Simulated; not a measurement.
## Transmission past a defect: armchair GaN nanoribbon (N = 3, H edges), divacancy of Ga and N

What does the defect do to the conductance?

Main program and level: unnamed code; DFT PBE, plane waves, PAW; relaxation of a wire's period, in the first sound run; inputs show where later runs differ.

**1. The starting structure**

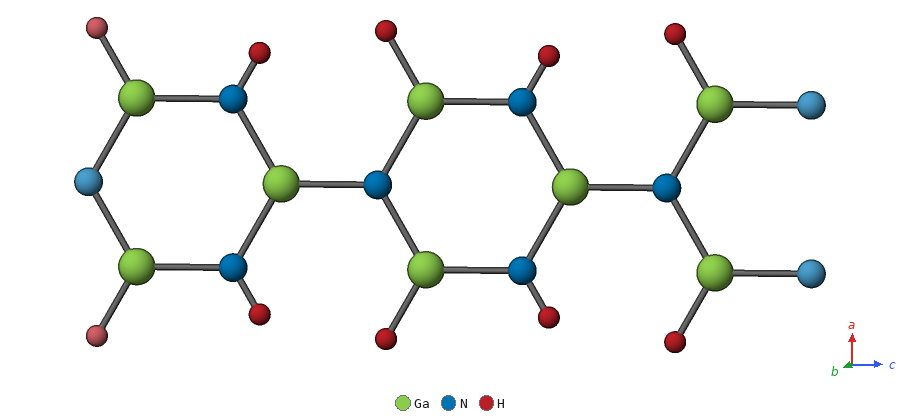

The starting structure, seen from the side, with the c axis across the page (gallium green, nitrogen blue, hydrogen red). 1×1×2 cells are drawn. Some periodic images of atoms are drawn too.

The cell holds 10 atoms: 3 Ga, 3 N and 4 H. Its edges and angles: a = 12.854 Å, b = 7.000 Å, c = 5.550 Å, α = 90.0°, β = 90.0°, γ = 90.0°. Vacuum lies along a and b. The structure's axis is c.

As a file:

```cif
data_structure
_symmetry_space_group_name_H-M 'P 1'
_symmetry_Int_Tables_number 1
_cell_length_a 12.8540
_cell_length_b 7.0000
_cell_length_c 5.5500
_cell_angle_alpha 90.000
_cell_angle_beta 90.000
_cell_angle_gamma 90.000
_cell_volume 499.38
loop_
_atom_site_label
_atom_site_type_symbol
_atom_site_fract_x
_atom_site_fract_y
_atom_site_fract_z
_atom_site_occupancy
Ga1 Ga 0.37537 0.50000 0.00000 1
Ga2 Ga 0.62465 0.50000 0.00000 1
N3 N 0.37537 0.50000 0.33333 1
N4 N 0.62465 0.50000 0.33333 1
H5 H 0.30665 0.50000 0.42523 1
H6 H 0.69338 0.50000 0.42523 1
Ga7 Ga 0.50001 0.50000 0.50000 1
N8 N 0.50001 0.50000 0.83333 1
H9 H 0.27229 0.50000 0.86216 1
H10 H 0.72774 0.50000 0.86216 1
```

**2. Relaxation of atoms and period**

Band widths follow the bond lengths, so the wire is relaxed first. The atoms and the third cell vector are free; the box across stays fixed as vacuum. A Fermi-Dirac smearing is set since the result may be a metal. The pressure printed is a third of the stress's trace over the whole box, vacuum included; only the stress along the axis is relaxed.

Contents of input.yaml:

```yaml
crystal:
  lattice:
    - [12.854, 0.0, 0.0]
    - [0.0, 7.0, 0.0]
    - [0.0, 0.0, 5.55]
  atoms:
    - { symbol: Ga, position: [0.375371003, 0.5, 0.0] }
    - { symbol: Ga, position: [0.624654805, 0.5, 0.0] }
    - { symbol: "N", position: [0.375371003, 0.5, 0.333333333] }
    - { symbol: "N", position: [0.624654805, 0.5, 0.333333333] }
    - { symbol: H, position: [0.306649522, 0.5, 0.425225225] }
    - { symbol: H, position: [0.693376285, 0.5, 0.425225225] }
    - { symbol: Ga, position: [0.500012904, 0.5, 0.5] }
    - { symbol: "N", position: [0.500012904, 0.5, 0.833333333] }
    - { symbol: H, position: [0.272288782, 0.5, 0.862162162] }
    - { symbol: H, position: [0.727737026, 0.5, 0.862162162] }
kpoints:
  mp_grid: { grid: [1, 1, 15] }
scf:
  occupations: { method: fermi_dirac, width: 0.05 }
hamiltonian:
  xc: pbe
relax:
  cell: { fix: [a, b, alpha, beta, gamma] }
  max_steps: 60
```

Started as:

```bash
$ dft run input.yaml --threads 4 --pin off --max-ram 16384MiB --backend cpu --events-out ev --progress --plain --runs-dir out
```

Numbers of over 12 decimals in the logs are rounded to 6 here.

Output:

```text
Engine: dft, aarch64-unknown-linux-gnu
Pseudopotentials: kind: paw
Pseudopotential: Ga, paw, valence charge 13, recommended cutoff 420 eV (normal), Ga.paw
Pseudopotential: N, paw, valence charge 5, recommended cutoff 420 eV (normal), N.paw
Pseudopotential: H, paw, valence charge 1, recommended cutoff 420 eV (normal), H.paw
Functional definition: PBE
  parameter kappa = 0.804
  parameter beta = 0.066725
  exchange = pbe_x(kappa = kappa, mu = beta*pi^2/3)
  correlation = pbe_c(beta = beta)
Crystal: 10 atoms, lattice volume = 499.378 Å³
Basis set: ecut = 420 eV, 9743 PW (Γ), exchange–correlation on 180×96×80 points (8 copies of the dense FFT grid, shifted against one another)
Bands: 39, of which v1, the nominal top of the filled ones, is band 29 counted from 1 (28 counted from 0)
Symmetry: 4 space group operations
Space group: Pmm2 (ITA 25), of the structure as read, at distance tolerance 7.9e-5 Å
k-points: 8 of 15 (time reversal used)
Non-local potential: Ga, projectors of the file, l = 0: 2, l = 1: 2, l = 2: 3, l = 3: 1
Non-local potential: N, projectors of the file, l = 0: 2, l = 1: 2, l = 2: 1
Non-local potential: H, projectors of the file, l = 0: 2, l = 1: 1
PAW form: soft (Blöchl's): semilocal exchange-correlation on the pseudo side does not see the compensation charge
PAW one-centre angular grid: Ga, 590 points (default); XC on 64 Gauss nodes
PAW one-centre angular grid: N, 110 points (default); XC on 64 Gauss nodes
PAW one-centre angular grid: H, 110 points (default); XC on 64 Gauss nodes
Initial density: superposition of atomic densities (neutral atoms: chi_scale 0, normalization atom), corrected by the library's trained network
Initial wavefunctions: pseudopotential atomic-orbital guess
Functional: x = pbe(κ = 0.804, μ = 0.219515), c = pbe(β = 0.066725)
SCF iter   1: F=—  HF=-12564.855835 eV  |F-HF|=—  |Δ(HF+E_count)|=         —  Δρ=1.85e-3  dr2=1.35e-2  ethr=1.77e-3  ⟨swp⟩=8.2  Hψ=1604  notcnv=0  defer=4
preconditioner: auto → Resta (q_TF=auto, 1.906 Å⁻¹)  ε∞=1.7  [insulator: Δε(μ)=3.562 eV  Ē_g=14.808 eV  σ=0.050 eV  W_gap=1.00  n_scr=60 (ndim 8)  ℏωp=12.7 eV  f_vac=0.691  D(μ)=0.00/eV (n_scr^D=0)  ε∞_Penn≈1.7  vacuum switching on, ρ_ref=1.6e-2 e/Å³]
SCF iter   2: F=—  HF=-12564.863727 eV  |F-HF|=—  |Δ(HF+E_count)|=   7.89e-3  Δρ=9.41e-4  dr2=4.41e-3  ethr=2.32e-5  ⟨swp⟩=2.1  Hψ=579  notcnv=0  defer=20
SCF iter   3: F=—  HF=-12564.865734 eV  |F-HF|=—  |Δ(HF+E_count)|=   2.01e-3  Δρ=5.14e-4  dr2=1.11e-3  ethr=7.60e-6  ⟨swp⟩=2.0  Hψ=523  notcnv=0  defer=20
SCF iter   4: F=—  HF=-12564.866502 eV  |F-HF|=—  |Δ(HF+E_count)|=   7.68e-4  Δρ=2.00e-4  dr2=1.98e-4  ethr=1.92e-6  ⟨swp⟩=2.0  Hψ=456  notcnv=0  defer=20
SCF iter   5: F=—  HF=-12564.866611 eV  |F-HF|=—  |Δ(HF+E_count)|=   1.09e-4  Δρ=4.58e-5  dr2=1.17e-5  ethr=3.42e-7  ⟨swp⟩=2.0  Hψ=484  notcnv=0  defer=20
SCF iter   6: F=—  HF=-12564.866541 eV  |F-HF|=—  |Δ(HF+E_count)|=   7.05e-5  Δρ=1.78e-5  dr2=1.38e-6  ethr=2.02e-8  ⟨swp⟩=2.9  Hψ=565  notcnv=0  defer=20
SCF iter   7: F=—  HF=-12564.866541 eV  |F-HF|=—  |Δ(HF+E_count)|=   8.67e-7  Δρ=6.63e-6  dr2=1.86e-7  ethr=2.39e-9  ⟨swp⟩=2.0  Hψ=522  notcnv=0  defer=20
SCF iter   8: F=-12564.866542 eV  HF=-12564.866542 eV  |F-HF|=3.88e-8  |Δ(HF+E_count)|=   1.32e-7  Δρ=1.98e-6  dr2=1.89e-8  ethr=1.72e-10  ⟨swp⟩=4.8  Hψ=1054  notcnv=0
SCF 1 converged in 8 iterations: F = -12564.866542 eV  dr2 = 1.89e-8
  greatest PAW one-centre occupation: 0.996 electrons in one spin orbital (limit 2), on the Ga atom at site 6 (counted from 0), in its partial waves of l = 2
relax step   1: F+E_penalty+E_count = -12564.86654166 eV  Δ(F+E_penalty+E_count) = +0.000e0 eV  max|allowed force component| = 6.385e-1 eV/Å  Δτ_max = 0.0000 Å  P = -0.002 GPa  Ω = 499.378 Å³  fix = [a, b, alpha, beta, gamma]  reactions: a -0.075, b +0.126 GPa  (8 SCF iters, dr2 threshold 1.00e-7 eV, accepted)
Crystal: 10 atoms, lattice volume = 500.686 Å³
Basis set: ecut = 420 eV, 9775 PW (Γ), exchange–correlation on 180×96×80 points (8 copies of the dense FFT grid, shifted against one another)
Initial density: handed on by an earlier stage of this run
Initial wavefunctions: those handed on with the density
iter 1 solved again at ethr=1.25e-4 eV; its pass at ethr=3.10e-3 eV (dr2=7.25e-2 eV) is discarded
SCF iter   1: F=—  HF=-12564.982160 eV  |F-HF|=—  |Δ(HF+E_count)|=         —  Δρ=4.16e-3  dr2=7.81e-2  ethr=1.25e-4  ⟨swp⟩=2.1  Hψ=1550  notcnv=0
preconditioner: auto → Resta (q_TF=auto, 1.905 Å⁻¹)  ε∞=1.7  [insulator: Δε(μ)=3.646 eV  Ē_g=14.808 eV  σ=0.050 eV  W_gap=1.00  n_scr=60 (ndim 8)  ℏωp=12.6 eV  f_vac=0.692  D(μ)=0.00/eV (n_scr^D=0)  ε∞_Penn≈1.7  vacuum switching on, ρ_ref=1.6e-2 e/Å³]
SCF iter   2: F=—  HF=-12564.961628 eV  |F-HF|=—  |Δ(HF+E_count)|=   2.05e-2  Δρ=1.94e-3  dr2=9.91e-3  ethr=1.25e-4  ⟨swp⟩=2.8  Hψ=498  notcnv=0
SCF iter   3: F=—  HF=-12564.960714 eV  |F-HF|=—  |Δ(HF+E_count)|=   9.13e-4  Δρ=9.48e-4  dr2=3.34e-3  ethr=1.71e-5  ⟨swp⟩=2.0  Hψ=544  notcnv=0
SCF iter   4: F=—  HF=-12564.960246 eV  |F-HF|=—  |Δ(HF+E_count)|=   4.68e-4  Δρ=3.34e-4  dr2=2.80e-4  ethr=5.75e-6  ⟨swp⟩=2.0  Hψ=434  notcnv=0
SCF iter   5: F=—  HF=-12564.960241 eV  |F-HF|=—  |Δ(HF+E_count)|=   4.86e-6  Δρ=1.34e-4  dr2=8.46e-5  ethr=4.83e-7  ⟨swp⟩=2.0  Hψ=540  notcnv=0
SCF iter   6: F=—  HF=-12564.960232 eV  |F-HF|=—  |Δ(HF+E_count)|=   9.12e-6  Δρ=2.51e-5  dr2=2.25e-6  ethr=1.46e-7  ⟨swp⟩=2.0  Hψ=433  notcnv=0
SCF iter   7: F=-12564.960233 eV  HF=-12564.960234 eV  |F-HF|=1.14e-7  |Δ(HF+E_count)|=   1.39e-6  Δρ=8.38e-6  dr2=2.55e-7  ethr=1.72e-9  ⟨swp⟩=5.0  Hψ=1101  notcnv=0
SCF 2 converged in 7 iterations: F = -12564.960233 eV  dr2 = 2.55e-7
relax step   2: F+E_penalty+E_count = -12564.96023347 eV  Δ(F+E_penalty+E_count) = -9.369e-2 eV  max|allowed force component| = 2.465e-1 eV/Å  Δτ_max = 0.0474 Å  P = -0.016 GPa  Ω = 500.686 Å³  energy of the carried Pulay correction = -6.694e-4 eV  fix = [a, b, alpha, beta, gamma]  reactions: a -0.058, b +0.125 GPa  (7 SCF iters, dr2 threshold 1.00e-6 eV, accepted)
Crystal: 10 atoms, lattice volume = 502.442 Å³
Basis set: ecut = 420 eV, 9835 PW (Γ), exchange–correlation on 180×96×80 points (8 copies of the dense FFT grid, shifted against one another)
iter 1 solved again at ethr=2.48e-5 eV; its pass at ethr=3.10e-3 eV (dr2=1.44e-2 eV) is discarded
SCF iter   1: F=—  HF=-12564.971390 eV  |F-HF|=—  |Δ(HF+E_count)|=         —  Δρ=1.76e-3  dr2=1.20e-2  ethr=2.48e-5  ⟨swp⟩=2.2  Hψ=1526  notcnv=0
preconditioner: auto → Resta (q_TF=auto, 1.904 Å⁻¹)  ε∞=1.7  [insulator: Δε(μ)=3.631 eV  Ē_g=14.794 eV  σ=0.050 eV  W_gap=1.00  n_scr=60 (ndim 8)  ℏωp=12.6 eV  f_vac=0.691  D(μ)=0.00/eV (n_scr^D=0)  ε∞_Penn≈1.7  vacuum switching on, ρ_ref=1.6e-2 e/Å³]
SCF iter   2: F=—  HF=-12564.968398 eV  |F-HF|=—  |Δ(HF+E_count)|=   2.99e-3  Δρ=7.41e-4  dr2=1.31e-3  ethr=2.07e-5  ⟨swp⟩=2.0  Hψ=400  notcnv=0
SCF iter   3: F=—  HF=-12564.968399 eV  |F-HF|=—  |Δ(HF+E_count)|=   1.05e-6  Δρ=3.86e-4  dr2=6.75e-4  ethr=2.27e-6  ⟨swp⟩=2.0  Hψ=544  notcnv=0
SCF iter   4: F=—  HF=-12564.968279 eV  |F-HF|=—  |Δ(HF+E_count)|=   1.20e-4  Δρ=1.35e-4  dr2=4.94e-5  ethr=1.16e-6  ⟨swp⟩=2.0  Hψ=400  notcnv=0
SCF iter   5: F=—  HF=-12564.968288 eV  |F-HF|=—  |Δ(HF+E_count)|=   8.73e-6  Δρ=4.28e-5  dr2=8.91e-6  ethr=8.52e-8  ⟨swp⟩=2.0  Hψ=492  notcnv=0
SCF iter   6: F=-12564.968288 eV  HF=-12564.968287 eV  |F-HF|=9.16e-8  |Δ(HF+E_count)|=   4.89e-7  Δρ=1.09e-5  dr2=4.31e-7  ethr=1.72e-9  ⟨swp⟩=3.1  Hψ=1191  notcnv=0
SCF 3 converged in 6 iterations: F = -12564.968288 eV  dr2 = 4.31e-7
relax step   3: F+E_penalty+E_count = -12564.96828757 eV  Δ(F+E_penalty+E_count) = -8.054e-3 eV  max|allowed force component| = 1.047e-1 eV/Å  Δτ_max = 0.0226 Å  P = +0.034 GPa  Ω = 502.442 Å³  energy of the carried Pulay correction = -1.566e-3 eV  fix = [a, b, alpha, beta, gamma]  reactions: a +0.033, b +0.123 GPa  (6 SCF iters, dr2 threshold 1.00e-6 eV, accepted)
[...]
relax step   4: F+E_penalty+E_count = -12564.96866452 eV  Δ(F+E_penalty+E_count) = -3.769e-4 eV  max|allowed force component| = 4.249e-2 eV/Å  Δτ_max = 0.0088 Å  P = +0.029 GPa  Ω = 502.891 Å³  energy of the carried Pulay correction = -1.795e-3 eV  fix = [a, b, alpha, beta, gamma]  reactions: a -0.030, b +0.122 GPa  (5 SCF iters, dr2 threshold 6.85e-7 eV, accepted)
[...]
relax step   5: F+E_penalty+E_count = -12564.96857683 eV  Δ(F+E_penalty+E_count) = +8.769e-5 eV  max|allowed force component| = 2.229e-2 eV/Å  Δτ_max = 0.0043 Å  P = +0.046 GPa  Ω = 503.425 Å³  energy of the carried Pulay correction = -2.066e-3 eV  fix = [a, b, alpha, beta, gamma]  reactions: a +0.013, b +0.122 GPa  (6 SCF iters, dr2 threshold 1.13e-7 eV, accepted)
[...]
relax step   6: F+E_penalty+E_count = -12564.96860897 eV  Δ(F+E_penalty+E_count) = -3.214e-5 eV  max|allowed force component| = 4.118e-3 eV/Å  Δτ_max = 0.0009 Å  P = +0.043 GPa  Ω = 503.392 Å³  energy of the carried Pulay correction = -2.049e-3 eV  fix = [a, b, alpha, beta, gamma]  reactions: a +0.008, b +0.122 GPa  (5 SCF iters, dr2 threshold 3.10e-8 eV, accepted)
Initial wavefunctions: pseudopotential atomic-orbital guess (no wavefunctions were taken with the density)
iter 1 solved again at ethr=2.63e-7 eV; its pass at ethr=3.10e-3 eV (dr2=1.52e-4 eV) is discarded
SCF iter   1: F=—  HF=-12564.965003 eV  |F-HF|=—  |Δ(HF+E_count)|=         —  Δρ=1.10e-4  dr2=1.81e-6  ethr=2.63e-7  ⟨swp⟩=3.1  Hψ=2492  notcnv=0
preconditioner: auto → Resta (q_TF=auto, 1.903 Å⁻¹)  ε∞=1.7  [insulator: Δε(μ)=3.640 eV  Ē_g=14.781 eV  σ=0.050 eV  W_gap=1.00  n_scr=60 (ndim 8)  ℏωp=12.6 eV  f_vac=0.691  D(μ)=0.00/eV (n_scr^D=0)  ε∞_Penn≈1.7  vacuum switching on, ρ_ref=1.6e-2 e/Å³]
SCF iter   2: F=—  HF=-12564.968839 eV  |F-HF|=—  |Δ(HF+E_count)|=   3.84e-3  Δρ=5.52e-5  dr2=5.50e-7  ethr=3.12e-9  ⟨swp⟩=2.0  Hψ=613  notcnv=0
SCF iter   3: F=—  HF=-12564.970394 eV  |F-HF|=—  |Δ(HF+E_count)|=   1.56e-3  Δρ=1.95e-5  dr2=1.64e-7  ethr=9.48e-10  ⟨swp⟩=3.0  Hψ=566  notcnv=0
SCF iter   4: F=—  HF=-12564.970722 eV  |F-HF|=—  |Δ(HF+E_count)|=   3.28e-4  Δρ=2.34e-6  dr2=2.20e-8  ethr=2.83e-10  ⟨swp⟩=3.0  Hψ=541  notcnv=0
SCF iter   5: F=—  HF=-12564.970728 eV  |F-HF|=—  |Δ(HF+E_count)|=   6.58e-6  Δρ=1.72e-6  dr2=1.79e-8  ethr=3.80e-11  ⟨swp⟩=2.6  Hψ=549  notcnv=0
SCF iter   6: F=—  HF=-12564.970729 eV  |F-HF|=—  |Δ(HF+E_count)|=   7.08e-7  Δρ=4.01e-7  dr2=8.76e-10  ethr=3.09e-11  ⟨swp⟩=2.0  Hψ=400  notcnv=0
SCF iter   7: F=-12564.970729 eV  HF=-12564.970729 eV  |F-HF|=5.36e-9  |Δ(HF+E_count)|=   1.11e-7  Δρ=1.12e-7  dr2=5.67e-11  ethr=1.00e-12  ⟨swp⟩=4.0  Hψ=1238  notcnv=0
SCF 7 converged in 7 iterations: F = -12564.970729 eV  dr2 = 5.67e-11
relax step   7: F+E_penalty+E_count = -12564.97072928 eV  Δ(F+E_penalty+E_count) = -2.120e-3 eV  max|allowed force component| = 3.496e-3 eV/Å  Δτ_max = 0.0000 Å  P = +0.048 GPa  Ω = 503.392 Å³  fix = [a, b, alpha, beta, gamma]  reactions: a +0.006, b +0.132 GPa  stress off target by 5.67e-3 GPa on what of the cell is left free  SCF on the basis re-selected at this cell (its energy is not comparable with the rows above)  (7 SCF iters)
basis re-selected at this cell: Δ(F+E_penalty+E_count) = -2.120e-3 eV, ΔP = +0.005 GPa vs the last step (what re-selecting the basis moved, of the pressure what is left beyond the Pulay correction that the steps carried, after the strain that the cell walked since its last selection, with what the two solves' SCF thresholds leave and, on support functions, any second-order correction that the steps lacked; it is no m [...]
SCF converged after 7 iterations
Free energy (F): -12564.970729 eV
Harris-Foulkes:  -12564.970729 eV  (|F-HF|=5.36e-9)
Internal energy: -12564.970729 eV  (E = F + TS)
E sigma→0 (E₀):  -12564.970729 eV
Fermi energy:    -1.508515 eV
--- Per-component energies (eV) ---
  E_band       = -733.663140
  E_kinetic    = 789.076882
  E_local      = -17993.156047  (includes V_loc(G=0)·N_el)
  E_nonlocal   = 1421.767243
  E_hartree    = 8395.229060
  E_xc         = -418.350396
  E_vxc        = -442.417915  (∫ρ·V_xc dr)
  E_paw        = -6354.387186  (= ΣΔE_a)
  E_vpaw       = -1299.385812  (= ΣTr[D̂ρ^β])
  E_aug_tail   = -0.005173  (compensation charges beyond the density's cutoff)
  E_ewald      = 1594.854888
  E_smearing   = -0.000000  (= −TS)
  E_closure    = 0.000000  (closes the sum)
  Σ components = -12564.970729   (vs F -12564.970729, Δ=0.00e0)
--- Forces (eV/Å), atoms counted from 1 ---
  atom   1  Ga    -0.00019712     0.00000000     0.00147771
  atom   2  Ga     0.00019712     0.00000000     0.00147771
  atom   3  N     -0.00241531     0.00000000    -0.00349567
  atom   4  N      0.00241531     0.00000000    -0.00349567
  atom   5  H      0.00013430     0.00000000     0.00035279
  atom   6  H     -0.00013430     0.00000000     0.00035279
  atom   7  Ga     0.00000000     0.00000000     0.00305592
  atom   8  N      0.00000000     0.00000000     0.00072580
  atom   9  H      0.00002961     0.00000000    -0.00022594
  atom  10  H     -0.00002961     0.00000000    -0.00022594
  max |Σ_I F_I| component: 4.98e-7 eV/Å
--- Stress (GPa, compression-positive) ---
        0.005556       0.000000       0.000000
        0.000000       0.131929       0.000000
        0.000000       0.000000       0.005670
  P = ⅓ Tr σ = 0.0477 GPa (0.477 kbar)
--- Relaxed structure (6 steps of the walk, 6 accepted, 1 SCFs on fresh bases) ---
  F+E_penalty+E_count = -12564.97072928 eV   max|allowed force component| = 3.496e-3 eV/Å   (the final SCF, on the basis selected at the relaxed cell)
  cell:  # Å, volume = 503.3922 Å³
    - [12.854, 0.0, 0.0]
    - [0.0, 7.0, 0.0]
    - [0.0, 0.0, 5.594614]
  atoms:
    - { symbol: Ga, position: [0.373813, 0.5, 0.00112218] }
    - { symbol: Ga, position: [0.626213, 0.5, 0.00112218] }
    - { symbol: N, position: [0.380441, 0.5, 0.328503] }
    - { symbol: N, position: [0.619585, 0.5, 0.328503] }
    - { symbol: H, position: [0.311505, 0.5, 0.418122] }
    - { symbol: H, position: [0.688521, 0.5, 0.418122] }
    - { symbol: Ga, position: [0.5000129039, 0.5, 0.509732] }
    - { symbol: N, position: [0.5000129039, 0.5, 0.840669] }
    - { symbol: H, position: [0.268342, 0.5, 0.864439] }
    - { symbol: H, position: [0.731684, 0.5, 0.864439] }
```

Elapsed: 25 s, on 4 threads of Arm Neoverse V1, shared host; peak memory 0.82 GiB.

Step by step:

```
step  energy less that of the first step (eV)  largest force component (eV/Å)  pressure (GPa)  volume (Å³)
   1                                   0.0000                          0.6385            0.00       499.38
   2                                  -0.0937                          0.2465           -0.02       500.69
   3                                  -0.1017                          0.1047            0.03       502.44
   4                                  -0.1021                          0.0425            0.03       502.89
   5                                  -0.1020                          0.0223            0.05       503.43
   6                                  -0.1021                          0.0041            0.04       503.39
  7*                                  -0.1042                          0.0035            0.05       503.39
```

Relaxation steps marked * repeat the geometry before them on a plane-wave basis chosen anew for their cell, so energy and pressure can jump there.

Forces are held to the 4 operations that the run works with; a distortion that breaks them can't arise in this run.

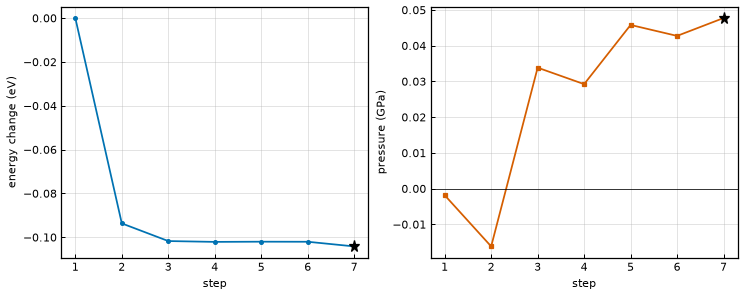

Energy and pressure along the relaxation. Stars mark steps on a basis chosen anew.

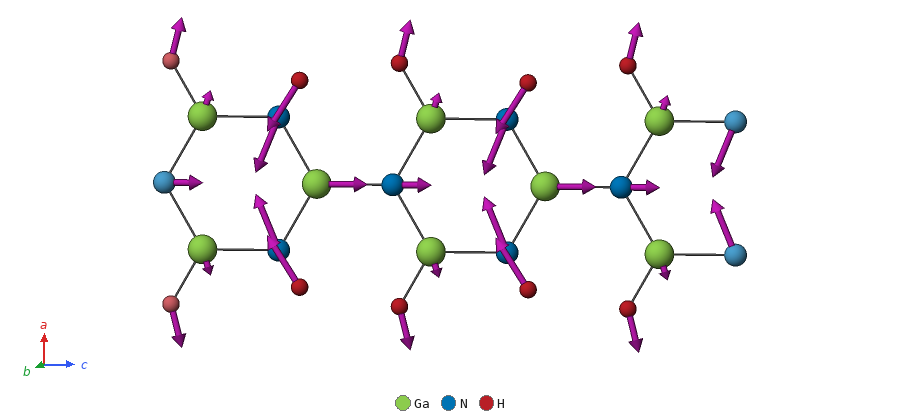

Displacements in the relaxation, exaggerated, measured against the changing cell; the longest in the cell stands for 0.07 Å. 1×1×2 cells are drawn. Some periodic images of atoms are drawn too.

```
cell as run  before  after  change
      c (Å)   5.550  5.595  +0.8 %
```

The atoms that moved most (Å, along periodic axes as changes of fractional coordinates times the final cell, across vacuum about the mean position):

```
atom      dx     dy      dz  length
  H5   0.062  0.000  -0.040   0.074
  H6  -0.062  0.000  -0.040   0.074
  N4  -0.065  0.000  -0.027   0.071
  N3   0.065  0.000  -0.027   0.071
 Ga7   0.000  0.000   0.054   0.054
  H9  -0.051  0.000   0.013   0.052
 H10   0.051  0.000   0.013   0.052
  N8   0.000  0.000   0.041   0.041
```

Numbers from this step:

```yaml
cell_length_along_the_wire: 5.595 Å
```

The cell's length comes to 5.595 Å with spin left out.

(Part 1 of 4 ends here.)

[Logs are printed without paths, hosts, clocks, repeated set-up lines and the standing remarks that a program may print on its own settings, such as how far it seeks lower states.]

[Hosts, paths, dates, database ids (printed as entryN), source tags and the programs' standing remarks are cut or masked in the printed files.]
